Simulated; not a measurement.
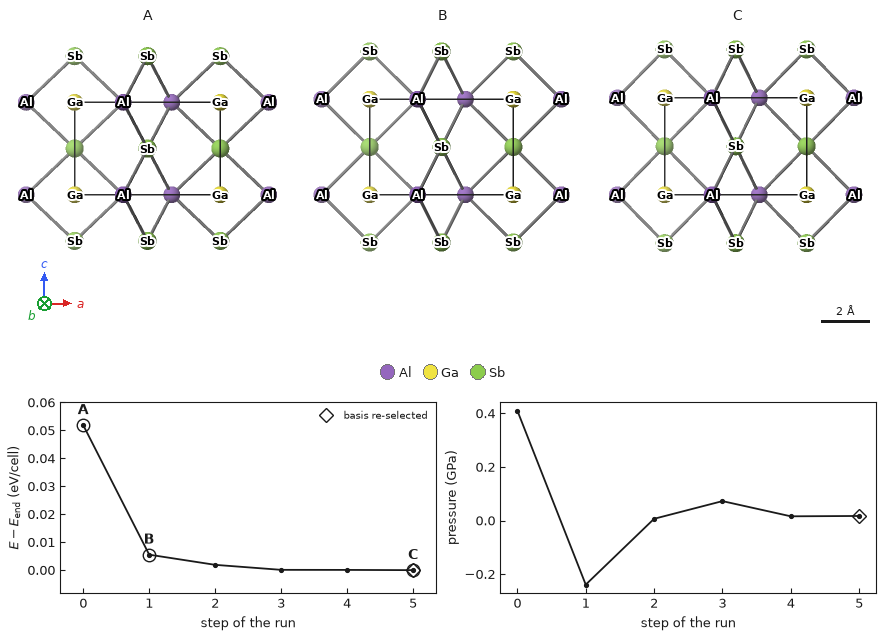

Frames of a relaxation of a crystal of Al₂GaSb₃ (a generated structure, set up in P6/mmm), marked on the history of the run. The picture is a ball-and-stick view of the cell of the calculation, seen along the b axis.

Method: DFT PBE, scalar-relativistic, plane waves, PAW; settings changed.

The input:
```yaml
crystal:
  lattice:
    - [7.0991813444, 0.0, 0.0]
    - [-3.5495906722, 6.1480713903, 0.0]
    - [0.0, 0.0, 3.8990183676]
  atoms:
    - { symbol: Al, position: [0.6666666667, 0.3333333333, 0.0] }
    - { symbol: Al, position: [0.3333333333, 0.6666666667, 0.0] }
    - { symbol: Ga, position: [0.0, 0.0, 0.0] }
    - { symbol: Sb, position: [0.5, 0.0, 0.5] }
    - { symbol: Sb, position: [0.0, 0.5, 0.5] }
    - { symbol: Sb, position: [0.5, 0.5, 0.5] }
kpoints:
  mp_grid: { grid: [6, 6, 10] }
hamiltonian:
  xc: pbe
scf:
  occupations: { method: gaussian, width: 0.1 }
  initial_density: { chi_scale: 0.3 }
output:
  forces: true
  eigenvalues: true
  stress: true
relax:
  adjacent_minimum: "off"
  f_tol: 0.01
  max_steps: 80
  cell: { stress_tol: 0.05 }
accuracy: high
```

Run as
```bash
dft run input.yaml --threads 1 --pin off --max-ram 2560MiB --backend cpu --events-out ev --progress --plain --runs-dir out
```

Q: What happens along the run?

A: After 4 accepted moves (5 points after the start) the energy has fallen by 51.9 meV per cell of the calculation. All forces vanish by symmetry, so only the cell relaxes. The pressure goes from 0.41 to 0.02 GPa. At 1 point the geometry stayed and the basis and grid were re-selected for the new cell (energy shift of 0.1 meV per cell of the calculation at most each time). The atoms keep their places relative to the cell (all moves are under 0.005 Å). Cell: a = b 7.099 → 6.921 Å (−2.5 %), c 3.899 → 4.090 Å (+4.9 %). Volume −0.3 %. Some distances before and after: Al1–Sb4 2.829 → 2.859 Å. Among the angles between lasting bonds that change: Sb4–Al1–Sb4 87.1° → 91.3°, Al1–Sb4–Al1 87.1° → 91.3°, Al1–Sb4–Al2 92.9° → 88.7°. The space group stays P6/mmm (No. 191). Cost: 87 s on 1 thread of Arm Neoverse V2, on a shared host, peak memory 0.55 GiB. Energy changes below include the shifts from bases selected anew. From step 0 to 1: volume +0.7 %, energy −46.3 meV per cell of the calculation. From step 1 to 5: volume −1.0 %, energy −5.5 meV per cell of the calculation.
